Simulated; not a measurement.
## Electronic structure of H2Se···AsH3 in real space

```xyz
7

Se   -0.4953   -0.1343   -2.4625
H     0.9585   -0.2267   -2.6330
H    -0.3482   -0.0273   -1.0057
As    0.0427    0.1077    2.1562
H    -0.9878    0.9403    1.4065
H     1.1416    0.4846    1.1725
H    -0.3116   -1.1442    1.3661
```

Geometry: PBE0-D4/def2-TZVP.

Computed with RKS PBE0-D4/def2-TZVPPD.

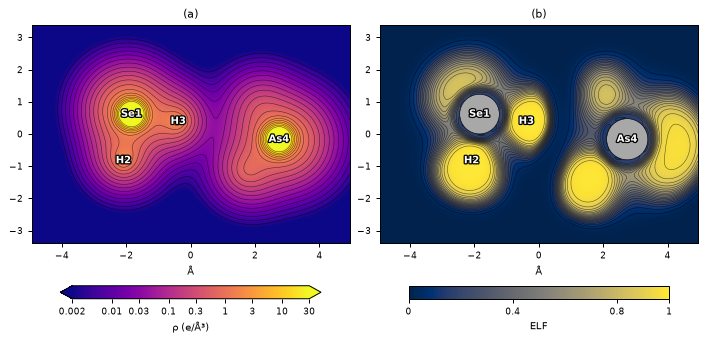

Figure 1. (a) total electron density; (b) electron localisation function on the plane of atoms H2, Se1 and H3. Grey discs cover the atomic cores in the ELF map.

Question: What do the fields say about this system?

Answer: The section cuts through Se, H and As sites. As4···H3 (3.19 Å): the density falls to about 0.04 e/Å³ on the way; the ELF dips to about 0 between them (a non-bonded, intermolecular contact). Se–H (1.47 Å): the density is about 1.4 e/Å³ at the midpoint; the ELF climbs to about 1 towards the hydrogen, as it does in any bond to H. The ELF also peaks beside Se1, away from the bonds: lone-pair regions.

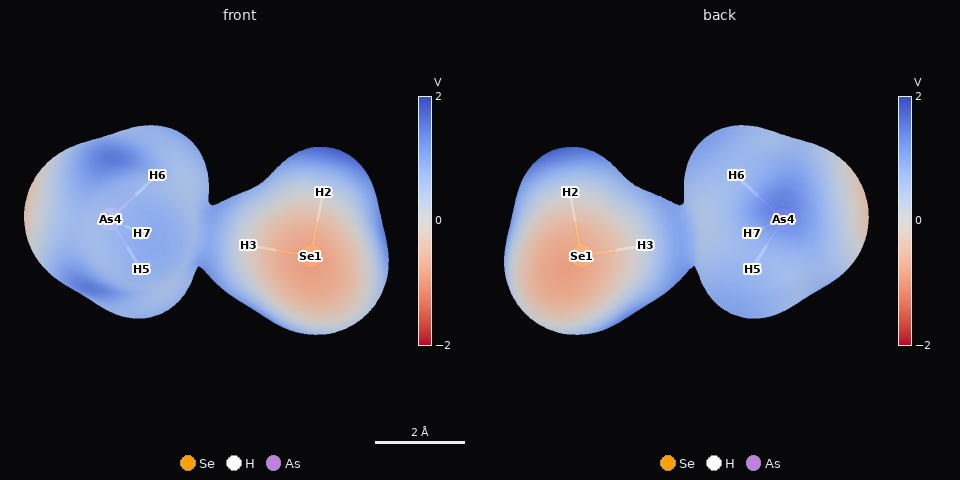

Figure 2. The molecular electrostatic potential painted on the density surface at 0.004 e/bohr³, seen from the front and from behind; red is negative and blue positive.

Question: Which sites attract a positive test charge, and which a negative one?

Answer: A positive charge is drawn to the negative regions and a negative charge to the positive ones. The most negative region (about −0.8 V) lies over Se1, the most positive (about +1.7 V) over H2.

Run time: the PBE0-D4/def2-TZVPPD run behind this (7 atoms in its input) took 2.5 s of wall time on 4 threads of Arm Neoverse V1. Command: `dft run in.yaml --threads 4 --pin off --events-out ev --progress --plain --max-ram 9574MiB`. The host was shared with other jobs. The program was a development build.
